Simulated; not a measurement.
# 1T-VBrI monolayer in a perpendicular field

Aim: how the 1T-VBrI monolayer screens a field along its normal, and what the field does to its bands. A positive field points along +c.

Method: plane-wave DFT, PBE-D3(BJ), built-in PAW.

## (1) Set-up

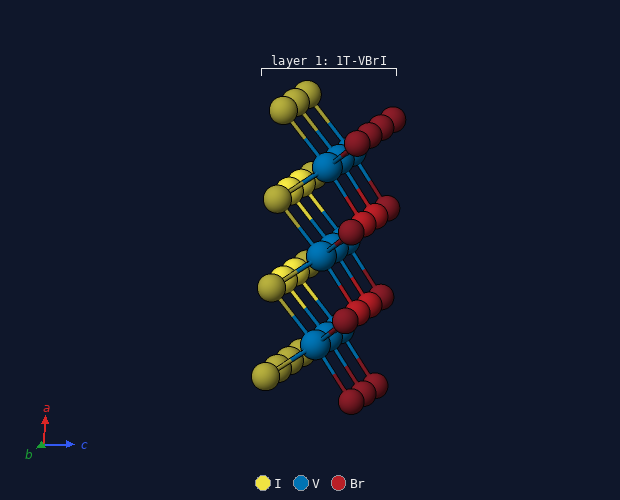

The cell as given, from the side, with the c axis across the page (iodine yellow, vanadium blue, bromine red). 2×2×1 cells are drawn. Some periodic images of atoms are drawn too.

The cell holds 3 atoms: 1 I, 1 V and 1 Br. Its edges and angles: a = 3.908 Å, b = 3.908 Å, c = 37.398 Å, α = 90.0°, β = 90.0°, γ = 120.0°. Vacuum lies along c.

## (2) Relaxation

The starting cell is a guess, so the in-plane lattice and the atoms are relaxed first, with the slab cut off from its images along the normal.

The input, input.yaml:

```yaml
crystal:
  lattice:
    - [3.9076655, 0.0, 0.0]
    - [-1.95383275, 3.3841375925, 0.0]
    - [0.0, 0.0, 37.3978810867]
  atoms:
    - { symbol: I, position: [0.6666666667, 0.3333333333, 0.4572451568] }
    - { symbol: V, position: [0.0, 0.0, 0.5043983402], spin: 1.0 }
    - { symbol: Br, position: [0.3333333333, 0.6666666667, 0.5427548432] }
  periodic: [true, true, false]
magnetization:
  spin_polarized: true
kpoints:
  mp_grid: { grid: [12, 12, 1] }
hamiltonian:
  xc: pbe
  dispersion: d3bj
scf:
  occupations: { method: fermi_dirac, width: 0.05 }
  convergence: { dr2_threshold: 1.0e-09 }
relax:
  f_tol: 0.004
  max_steps: 90
  cell: {}
output:
  write_potential: true
  write_density: true
  volumetric_format: npy
```

Launch:

```sh
$ dft run input.yaml --threads 2 --pin off --max-ram 3072MiB --backend cpu --events-out ev --progress --plain --runs-dir out
```

Numbers of over 12 decimals in the logs are rounded to 6 here.

The log of the run:

```text
Warning: relax.cell: scf.convergence.dr2_threshold = 1e-9 eV is looser than the 1.72231598699e-10 eV advised for a relaxation that steers and ends on the stress (1e-10 eV for each atom of the cell: 3, times the square of relax.cell.stress_2d_tol = 0.05 N/m over 13.2 Å (the atoms' height at the walk's start and 5 Å past either face), 3.788e-2 GPa, over a crystal's default 0.05). What an SCF threshold leaves in a stress goes as its square root, and in the free energy as the threshold itself, and one threshold admits the most on a small cell: [figures from the program's tests cut] Set scf.convergence.dr2_threshold to 1.72231598699e-10 eV or tighter. [rest of the remark cut]
Engine: dft, x86_64-unknown-linux-gnu
Pseudopotentials: kind: paw
Pseudopotential: I, paw, valence charge 17, recommended cutoff 420 eV (normal), I.paw
Pseudopotential: V, paw, valence charge 13, recommended cutoff 420 eV (normal), V.paw
Pseudopotential: Br, paw, valence charge 7, recommended cutoff 420 eV (normal), Br.paw
Functional definition: PBE
  parameter kappa = 0.804
  parameter beta = 0.066725
  exchange = pbe_x(kappa = kappa, mu = beta*pi^2/3)
  correlation = pbe_c(beta = beta)
Crystal: 3 atoms, lattice volume = 494.552 Å³
Basis set: ecut = 420 eV, 9797 PW (Γ), exchange–correlation on 54×54×500 points (8 copies of the dense FFT grid, shifted against one another)
Bands: 23, of which v1, the nominal top of the filled ones, is band 19 counted from 1 (18 counted from 0)
Symmetry: 6 space group operations
Space group: P3m1 (ITA 156), of the structure as read, at distance tolerance 7.9e-5 Å
Magnetic group: BNS 156.49 (UNI 1279), of the structure as read, at distance tolerance 7.9e-5 Å
k-points: 19 of 144 (time reversal used)
Non-local potential: I, projectors of the file, l = 0: 2, l = 1: 2, l = 2: 2, l = 3: 2
Non-local potential: V, projectors of the file, l = 0: 3, l = 1: 2, l = 2: 3, l = 3: 1
Non-local potential: Br, projectors of the file, l = 0: 2, l = 1: 2, l = 2: 2
PAW form: soft (Blöchl's): semilocal exchange-correlation on the pseudo side does not see the compensation charge
PAW one-centre angular grid: I, 590 points (default); XC on 64 Gauss nodes
PAW one-centre angular grid: V, 590 points (default); XC on 64 Gauss nodes
PAW one-centre angular grid: Br, 110 points (default); XC on 64 Gauss nodes
Initial density: superposition of atomic densities (neutral atoms: chi_scale 0, normalization atom)
Starting moments: Σ|m| = 1 μB on 1 of 3 sites
Initial wavefunctions: pseudopotential atomic-orbital guess
Functional: x = pbe(κ = 0.804, μ = 0.219515), c = pbe(β = 0.066725)
iter 1 solved again at ethr=2.07e-3 eV; its pass at ethr=3.10e-3 eV (dr2=7.67e-1 eV) is discarded
SCF iter   1: F=—  HF=-13209.536320 eV  |F-HF|=—  |Δ(HF+E_count)|=         —  Δρ=1.07e-2 (↑1.07e-2 ↓4.66e-3)  dr2=7.83e-1  dr2_m=1.41e-1  M=1.345 μB ∫|m|=1.353 μB  β_m=0.30  ethr=2.07e-3  ⟨swp⟩=1.1  Hψ=8377  notcnv=0
Mixer restart at iter 1: flushing history
preconditioner: auto → LDOS  [metal: Δε(μ)=0.028 eV  Ē_g=6.356 eV  σ=0.050 eV  W_gap=0.14  n_scr=20 (ndim 8)  ℏωp=6.9 eV  f_vac=0.803  D(μ)=7.28/eV (n_scr^D=18)]
spin=Collinear: LDOS preconditioning applied to the charge; magnetization (m = ρ↑ − ρ↓) channel mixes plain (no charge-response kernel on spin).
SCF iter   2: F=—  HF=-13209.844044 eV  |F-HF|=—  |Δ(HF+E_count)|=   3.08e-1  Δρ=8.64e-3 (↑8.64e-3 ↓4.83e-3)  dr2=2.42e-1  dr2_m=1.46e-1  M=1.522 μB ∫|m|=1.529 μB  β_m=0.65  ethr=2.07e-3  ⟨swp⟩=3.3  Hψ=1201  notcnv=0
SCF iter   3: F=—  HF=-13211.450442 eV  |F-HF|=—  |Δ(HF+E_count)|=         —  Δρ=1.69e-2 (↑1.69e-2 ↓1.59e-2)  dr2=4.77e-2  dr2_m=1.21e0  M=3.000 μB ∫|m|=3.056 μB  β_m=1.00  ethr=6.54e-4  ⟨swp⟩=4.4  Hψ=2150  notcnv=0  κ⁻¹=1.0e0(r=1)
SCF iter   4: F=—  HF=-13211.140318 eV  |F-HF|=—  |Δ(HF+E_count)|=   3.10e-1  Δρ=2.32e-3 (↑1.42e-3 ↓2.32e-3)  dr2=5.49e-2  dr2_m=3.37e-3  M=3.000 μB ∫|m|=3.129 μB  β_m=0.65  ethr=1.35e-4  ⟨swp⟩=4.4  Hψ=2460  notcnv=0  defer=15
SCF iter   5: F=—  HF=-13211.131810 eV  |F-HF|=—  |Δ(HF+E_count)|=   8.51e-3  Δρ=2.51e-3 (↑2.51e-3 ↓9.49e-4)  dr2=1.52e-2  dr2_m=1.28e-2  M=3.000 μB ∫|m|=3.172 μB  β_m=0.57  ethr=1.35e-4  ⟨swp⟩=3.7  Hψ=2025  notcnv=0  defer=15
SCF iter   6: F=—  HF=-13211.129387 eV  |F-HF|=—  |Δ(HF+E_count)|=   2.42e-3  Δρ=9.77e-4 (↑9.77e-4 ↓4.02e-4)  dr2=4.63e-3  dr2_m=2.04e-3  M=3.000 μB ∫|m|=3.173 μB  β_m=0.67  ethr=4.11e-5  ⟨swp⟩=3.6  Hψ=2073  notcnv=0  defer=15
SCF iter   7: F=—  HF=-13211.129678 eV  |F-HF|=—  |Δ(HF+E_count)|=   2.91e-4  Δρ=4.45e-4 (↑4.45e-4 ↓3.17e-4)  dr2=3.33e-3  dr2_m=5.10e-4  M=3.000 μB ∫|m|=3.175 μB  β_m=0.54  ethr=1.25e-5  ⟨swp⟩=3.1  Hψ=1941  notcnv=0  defer=15
SCF iter   8: F=—  HF=-13211.129106 eV  |F-HF|=—  |Δ(HF+E_count)|=   5.72e-4  Δρ=1.14e-4 (↑1.14e-4 ↓7.62e-5)  dr2=2.48e-4  dr2_m=2.84e-5  M=3.000 μB ∫|m|=3.176 μB  β_m=0.72  ethr=9.01e-6  ⟨swp⟩=2.6  Hψ=1264  notcnv=0  defer=15
SCF iter   9: F=—  HF=-13211.129058 eV  |F-HF|=—  |Δ(HF+E_count)|=   4.81e-5  Δρ=2.46e-5 (↑2.46e-5 ↓2.35e-5)  dr2=5.76e-5  dr2_m=8.27e-7  M=3.000 μB ∫|m|=3.179 μB  β_m=0.60  ethr=6.70e-7  ⟨swp⟩=2.6  Hψ=1409  notcnv=0  defer=16
SCF iter  10: F=—  HF=-13211.129052 eV  |F-HF|=—  |Δ(HF+E_count)|=   6.38e-6  Δρ=1.08e-5 (↑9.14e-6 ↓1.08e-5)  dr2=5.68e-6  dr2_m=1.89e-7  M=3.000 μB ∫|m|=3.179 μB  β_m=0.55  ethr=1.56e-7  ⟨swp⟩=3.0  Hψ=1355  notcnv=0  defer=16
SCF iter  11: F=—  HF=-13211.129051 eV  |F-HF|=—  |Δ(HF+E_count)|=   1.31e-6  Δρ=3.53e-6 (↑3.53e-6 ↓2.90e-6)  dr2=8.12e-8  dr2_m=4.06e-8  M=3.000 μB ∫|m|=3.180 μB  β_m=0.61  ethr=1.54e-8  ⟨swp⟩=2.9  Hψ=1415  notcnv=0  defer=16
SCF iter  12: F=—  HF=-13211.129051 eV  |F-HF|=—  |Δ(HF+E_count)|=   9.54e-8  Δρ=1.21e-6 (↑1.21e-6 ↓1.02e-6)  dr2=3.52e-9  dr2_m=5.13e-9  M=3.000 μB ∫|m|=3.180 μB  β_m=0.72  ethr=2.19e-10  ⟨swp⟩=3.9  Hψ=2070  notcnv=0  defer=16
SCF iter  13: F=—  HF=-13211.129051 eV  |F-HF|=—  |Δ(HF+E_count)|=   2.32e-8  Δρ=3.68e-7 (↑3.68e-7 ↓2.79e-7)  dr2=1.70e-9  dr2_m=3.44e-10  M=3.000 μB ∫|m|=3.180 μB  β_m=0.71  ethr=9.52e-12  ⟨swp⟩=3.3  Hψ=1907  notcnv=0  defer=16
SCF iter  14: F=-13211.129051 eV  HF=-13211.129051 eV  |F-HF|=1.02e-10  |Δ(HF+E_count)|=  7.89e-10  Δρ=1.14e-7 (↑1.14e-7 ↓7.63e-8)  dr2=2.37e-10  dr2_m=2.57e-11  M=3.000 μB ∫|m|=3.180 μB  ethr=2.70e-12  ⟨swp⟩=8.3  Hψ=6203  notcnv=0
SCF 1 converged in 14 iterations: F = -13211.129051 eV  dr2 = 2.37e-10
  greatest PAW one-centre occupation: 0.999 electrons in one spin orbital (limit 2), on the V atom at site 1 (counted from 0), in its partial waves of l = 0
[...]
relax step   5: F+E_penalty+E_count = -13211.16540748 eV  Δ(F+E_penalty+E_count) = -8.755e-5 eV  max|allowed force component| = 1.926e-3 eV/Å  Δτ_max = 0.0033 Å  P = +0.016 N/m  Ω = 497.068 Å³  energy of the carried Pulay correction = -6.465e-5 eV  fix = [c, alpha, beta]  reactions: c +0.000 N/m  (7 SCF iters, accepted)
[...]
relax step   6: F+E_penalty+E_count = -13211.16540672 eV  Δ(F+E_penalty+E_count) = +7.585e-7 eV  max|allowed force component| = 5.017e-4 eV/Å  Δτ_max = 0.0001 Å  P = +0.008 N/m  Ω = 497.198 Å³  energy of the carried Pulay correction = -6.800e-5 eV  fix = [c, alpha, beta]  reactions: c +0.000 N/m  (6 SCF iters, accepted)
Initial wavefunctions: pseudopotential atomic-orbital guess (no wavefunctions were taken with the density)
iter 1 solved again at ethr=9.39e-7 eV; its pass at ethr=3.10e-3 eV (dr2=3.48e-4 eV) is discarded
SCF iter   1: F=—  HF=-13211.163308 eV  |F-HF|=—  |Δ(HF+E_count)|=         —  Δρ=2.78e-5 (↑2.78e-5 ↓2.71e-5)  dr2=3.17e-7  dr2_m=1.98e-8  M=3.000 μB ∫|m|=3.181 μB  β_m=0.65  ethr=9.39e-7  ⟨swp⟩=5.4  Hψ=10300  notcnv=0
eigensolver tolerance schedule: the retry pair's looser diagonalisation over-reported the residual by 1095.35 of it (diagonalisation noise at 0.50 of the residual, at the tolerance the schedule requests for it); recorded, not acted on — ethr = c·dr2/N_el stays at c = 1.0e-1
preconditioner: auto → Resta (q_TF=auto, 1.769 Å⁻¹)  ε∞=1.8  [insulator: Δε(μ)=1.250 eV  Ē_g=8.259 eV  σ=0.050 eV  W_gap=1.00  n_scr=20 (ndim 8)  ℏωp=7.3 eV  f_vac=0.811  D(μ)=0.00/eV (n_scr^D=0)  ε∞_Penn≈1.8  vacuum switching on, ρ_ref=4.9e-3 e/Å³]
spin=Collinear: Resta preconditioning applied to the charge; magnetization (m = ρ↑ − ρ↓) channel mixes plain (no charge-response kernel on spin).
SCF iter   2: F=—  HF=-13211.164960 eV  |F-HF|=—  |Δ(HF+E_count)|=   1.65e-3  Δρ=9.74e-6 (↑9.74e-6 ↓9.53e-6)  dr2=4.31e-8  dr2_m=2.64e-9  M=3.000 μB ∫|m|=3.181 μB  β_m=0.63  ethr=8.57e-10  ⟨swp⟩=4.9  Hψ=2678  notcnv=0
SCF iter   3: F=—  HF=-13211.165457 eV  |F-HF|=—  |Δ(HF+E_count)|=   4.97e-4  Δρ=1.05e-6 (↑1.05e-6 ↓7.63e-7)  dr2=3.27e-9  dr2_m=5.08e-10  M=3.000 μB ∫|m|=3.181 μB  β_m=0.59  ethr=1.16e-10  ⟨swp⟩=3.9  Hψ=1932  notcnv=0
iter 4 met the thresholds in force, and the SCF goes on: an eigenvalue changes by 0.41 meV, over its tolerance of 0.06 meV (output.eigenvalues, Limitations)
SCF iter   4: F=-13211.165471 eV  HF=-13211.165470 eV  |F-HF|=1.08e-6  |Δ(HF+E_count)|=   1.30e-5  Δρ=1.68e-7 (↑1.68e-7 ↓1.56e-7)  dr2=4.63e-10  dr2_m=8.82e-12  M=3.000 μB ∫|m|=3.181 μB  β_m=0.61  ethr=2.70e-12  ⟨swp⟩=15.4  Hψ=7482  notcnv=0
iter 5 met the thresholds in force, and the SCF goes on: an eigenvalue changes by 0.17 meV, over its tolerance of 0.05 meV (output.eigenvalues, Limitations)
SCF iter   5: F=-13211.165471 eV  HF=-13211.165471 eV  |F-HF|=6.47e-8  |Δ(HF+E_count)|=   1.01e-6  Δρ=4.84e-8 (↑4.84e-8 ↓4.60e-8)  dr2=1.32e-10  dr2_m=2.44e-12  M=3.000 μB ∫|m|=3.181 μB  β_m=1.00  ethr=1.25e-12  ⟨swp⟩=7.8  Hψ=5382  notcnv=0
Mixer restart at iter 5: flushing history
SCF iter   6: F=-13211.165471 eV  HF=-13211.165471 eV  |F-HF|=1.66e-9  |Δ(HF+E_count)|=   6.50e-8  Δρ=1.00e-7 (↑1.00e-7 ↓7.61e-8)  dr2=1.66e-9  dr2_m=2.30e-12  M=3.000 μB ∫|m|=3.181 μB  β_m=1.00  ethr=1.00e-12  ⟨swp⟩=3.6  Hψ=1810  notcnv=0  κ⁻¹=1.0e0(r=1)
SCF iter   7: F=-13211.165471 eV  HF=-13211.165471 eV  |F-HF|=4.00e-11  |Δ(HF+E_count)|=  2.26e-10  Δρ=1.39e-8 (↑1.39e-8 ↓1.18e-8)  dr2=1.64e-11  dr2_m=5.30e-14  M=3.000 μB ∫|m|=3.181 μB  ethr=1.00e-12  ⟨swp⟩=8.4  Hψ=5632  notcnv=0
SCF 7 converged in 7 iterations: F = -13211.165471 eV  dr2 = 1.64e-11
relax step   7: F+E_penalty+E_count = -13211.16547093 eV  Δ(F+E_penalty+E_count) = -6.421e-5 eV  max|allowed force component| = 4.868e-4 eV/Å  Δτ_max = 0.0000 Å  P = +0.008 N/m  Ω = 497.198 Å³  fix = [c, alpha, beta]  reactions: c +0.000 N/m  stress off target by 7.78e-3 N/m on what of the cell is left free  SCF on the basis re-selected at this cell (its energy is not comparable with the rows above)  (7 SCF iters)
basis re-selected at this cell: Δ(F+E_penalty+E_count) = -6.421e-5 eV, ΔP = +0.000 N/m vs the last step (what re-selecting the basis moved, of the pressure what is left beyond the Pulay correction that the steps carried, after the strain that the cell walked since its last selection, with what the two solves' SCF thresholds leave and, on support functions, any second-order correction that the steps lacked; it is no m [...]
WARN: The output density's exchange-correlation potential varies sharply where the density is thin. Do not read a vacuum level from v_tot or v_xc, or from such a field of the output density. On a cell that repeats whose density bears no net charge and no dipole along the vacuum's axis use v_es (v_loc + v_h of the components); under efield.dipole_correction with no amplitude use v_es + v_field, which holds any externa [...]
SCF converged after 7 iterations
an eigenvalue changed by more than its tolerance at an iteration that met the thresholds in force, so the SCF went on 2 times, its first undamped step at iteration 5: the last check found none over its tolerance
Magnetization: 3.0000 μB (20.0000 up, 17.0000 down)
Absolute magnetization: 3.1824 μB (∫|ρ↑−ρ↓|, with the PAW one-centre terms)
Spin contamination: 0.0223 ħ² per cell (⟨S²⟩ above its minimum at these occupations)
Per-site moments (μB) at R_I (Å): [(-0.031944, 1.152900), (2.550921, 1.097502), (-0.014550, 1.097502)]
Free energy (F): -13211.165471 eV
Harris-Foulkes:  -13211.165471 eV  (|F-HF|=4.00e-11)
Internal energy: -13211.165469 eV  (E = F + TS)
E sigma→0 (E₀):  -13211.165470 eV
Entropy (-TS):   -0.000002 eV (-0.001 meV/atom)
Fermi energy:    -3.834608 eV
--- Per-component energies (eV) ---
  E_band       = -1079.049508
  E_kinetic    = 656.972473
  E_local      = -76868.446390  (includes V_loc(G=0)·N_el)
  E_nonlocal   = -58.620550
  E_hartree    = 38109.709809
  E_xc         = -521.022781
  E_vxc        = -394.853406  (∫ρ·V_xc dr)
  E_paw        = -8180.880233  (= ΣΔE_a)
  E_vpaw       = -633.521464  (= ΣTr[D̂ρ^β])
  E_aug_tail   = 0.000269  (compensation charges beyond the density's cutoff)
  E_ewald      = 33651.875849
  E_disp       = -0.753914  (pairwise vdW)
  E_smearing   = -0.000002  (= −TS)
  E_closure    = -0.000000  (closes the sum)
  Σ components = -13211.165471   (vs F -13211.165471, Δ=0.00e0)
--- Forces (eV/Å), atoms counted from 1 ---
  atom   1  I      0.00000000    -0.00000000    -0.00048693
  atom   2  V      0.00000000     0.00000000     0.00032513
  atom   3  Br     0.00000000     0.00000000     0.00016137
  max |Σ_I F_I| component: 4.28e-7 eV/Å
--- 2D stress c σ (N/m, compression-positive) ---
        0.007780       0.000000      -0.000000
        0.000000       0.007780      -0.000000
       -0.000000      -0.000000       0.000000
  P = ½ c Tr σ = 0.0078 N/m
--- Band table (eV; the first three rows and the last of 38) ---
  k-point 0 ↑: bands = [... 15 lower, -6.4247, -6.4247, -5.0649, -5.0649, -4.8147, -2.7683, -2.7683, -1.7078]
  k-point 1 ↑: bands = [... 15 lower, -6.8007, -6.5503, -5.0401, -4.9706, -4.7232, -2.9708, -2.8011, -1.4593]
  k-point 2 ↑: bands = [... 15 lower, -7.1110, -6.8207, -5.0837, -4.7958, -4.5722, -3.2165, -2.8575, -0.9024]
  k-point 18 ↓: bands = [... 15 lower, -7.9434, -7.6395, -2.1576, -1.9978, -1.9877, -1.8045, -1.5187, 0.7951]
  the weakly bound empty levels are not read free of the cell's end (no_gap_told)
--- Relaxed structure (6 steps of the walk, 6 accepted, 1 SCFs on fresh bases) ---
  F+E_penalty+E_count = -13211.16547093 eV   max|allowed force component| = 4.868e-4 eV/Å   (the final SCF, on the basis selected at the relaxed cell)
  cell:  # Å, volume = 497.1983 Å³
    - [3.918104, 0.0, 0]
    - [-1.959052, 3.393178, 0]
    - [0, 0, 37.3978810867]
  atoms:
    - { symbol: I, position: [0.666667, 0.333333, 0.459721] }
    - { symbol: V, position: [-1.3910243448411631e-18, 0, 0.503613] }
    - { symbol: Br, position: [0.333333, 0.666667, 0.541064] }
```

It took 3.4 min on 2 threads of Intel Xeon Platinum 8488C (Sapphire Rapids), shared host; peak memory 0.95 GiB; 6 min of CPU time.

The steps of the relaxation:

| step | energy less that of the first step (eV) | largest force component (eV/Å) | volume (Å³) |
| --- | --- | --- | --- |
| 1 | 0.0000 | 0.5351 | 494.55 |
| 2 | -0.0161 | 0.3862 | 498.94 |
| 3 | -0.0359 | 0.0802 | 496.85 |
| 4 | -0.0363 | 0.0346 | 496.90 |
| 5 | -0.0364 | 0.0019 | 497.07 |
| 6 | -0.0364 | 0.0005 | 497.20 |
| 7* | -0.0364 | 0.0005 | 497.20 |

Relaxation steps marked * repeat the geometry before them on a plane-wave basis chosen anew for their cell, so energy and pressure can jump there.

The run keeps the 6 symmetry operations that it works with, so distortions that break them were not tested.

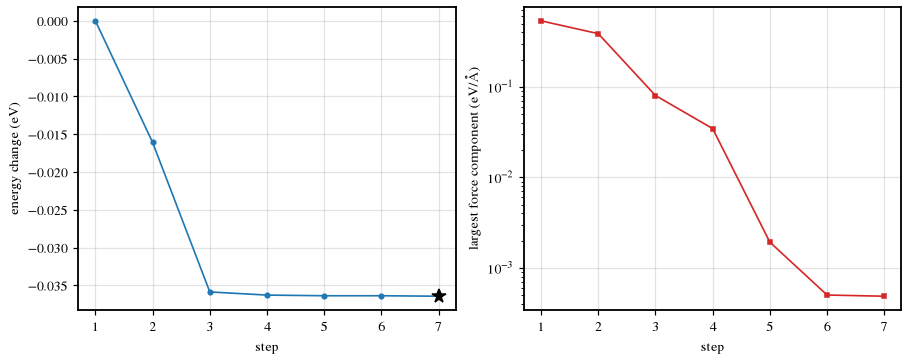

Energy and largest force along the relaxation. Stars mark steps on a basis chosen anew.

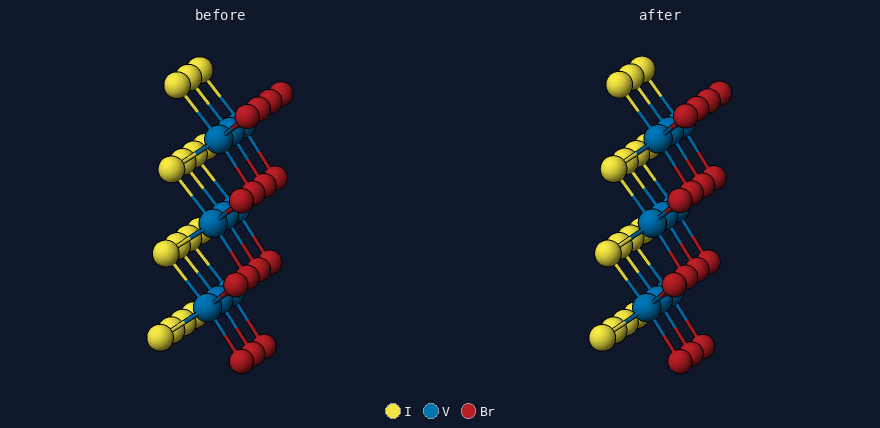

The structure before and after the relaxation, drawn at the same scale.

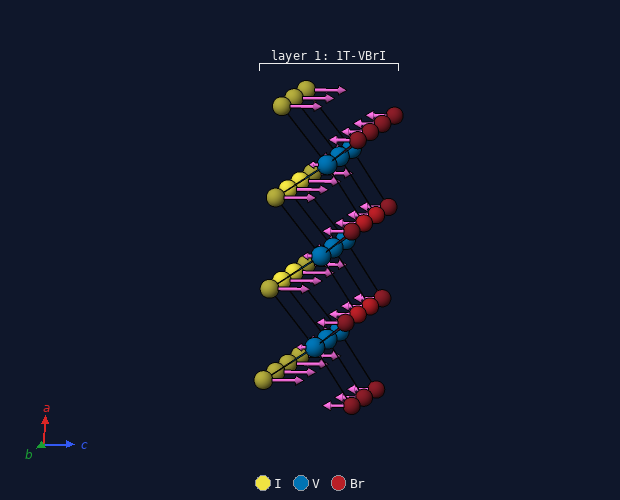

Displacements in the relaxation, exaggerated, measured against the changing cell; the longest in the cell stands for 0.09 Å. 2×2×1 cells are drawn. Some periodic images of atoms are drawn too.

| cell as run | before | after | change |
| --- | --- | --- | --- |
| a (Å) | 3.908 | 3.918 | +0.3 % |
| b (Å) | 3.908 | 3.918 | +0.3 % |

The atoms that moved most (Å, along periodic axes as changes of fractional coordinates times the final cell, across vacuum about the mean position):

| atom | dx | dy | dz | length |
| --- | --- | --- | --- | --- |
| I1 | 0.000 | 0.000 | 0.093 | 0.093 |
| Br3 | 0.000 | 0.000 | -0.063 | 0.063 |
| V2 | 0.000 | 0.000 | -0.029 | 0.029 |

The relaxed structure:

```xyz
3
Lattice="3.9181 0.0000 0.0000 -1.9591 3.3932 0.0000 0.0000 0.0000 37.3979" Properties=species:S:1:pos:R:3
I     1.9591    1.1311   17.1926
V     0.0000    0.0000   18.8341
Br    0.0000    2.2621   20.2346
```

This step gave:

```yaml
total_moment: 3.000 μB
site_moments: -0.03194, 2.551, -0.01455 μB
```

Site moment by atom:

| atom | site moment (μB) |
| --- | --- |
| I1 | -0.03 |
| V2 | 2.55 |
| Br3 | -0.01 |

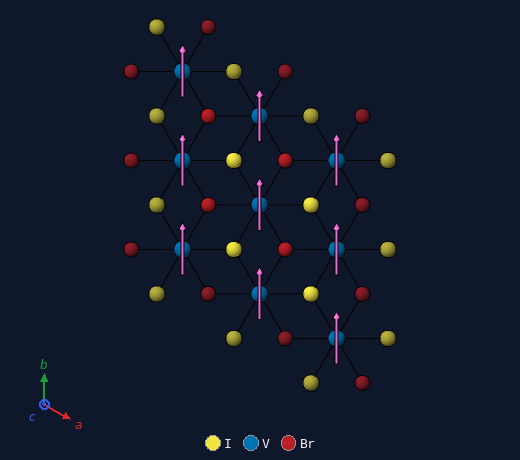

Site moment as arrows, the longest 2.55 μB. Up and down stand for the sign. Arrows give size and sign along the axis of quantisation, drawn up and down the page. 2×2×1 cells are drawn. Some periodic images of atoms are drawn too.

The lattice constant a goes from 3.908 to 3.918 Å.

[end of part 1 of 3]

[Logs are printed without paths, hosts, clocks, repeated set-up lines and the standing remarks that a program may print on its own settings, such as how far it seeks lower states.]

[Hosts, paths, dates, database ids (printed as entryN), source tags and the programs' standing remarks are cut or masked in the printed files.]

[Maps of the electrostatic potential energy from the program leave out the sawtooth potential of an applied field or a dipole correction, so their vacuum need not be flat; planar profiles and work functions include it.]
